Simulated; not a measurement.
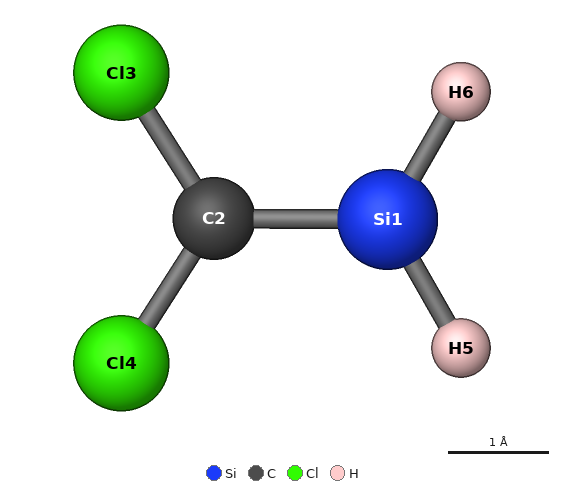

Numbered structure. Computed geometry: PBE-D4/def2-SVP optimisation. No frequency run is at hand to confirm it as a minimum.

**How are the neighbours of atom 1 arranged?**

Si1 has 3 neighbours (C2 at 1.75, H5 at 1.49, H6 at 1.49 Å); the arrangement is trigonal planar.

**What is the geometry at C2?**

C2 has 3 neighbours (Si1 at 1.75, Cl3 at 1.74, Cl4 at 1.74 Å); the arrangement is trigonal planar.

Cost: the run behind this (6 atoms in its input) took 7 s of wall time on 2 threads of Arm Neoverse V2. The host was shared with other jobs. The program was a development build.
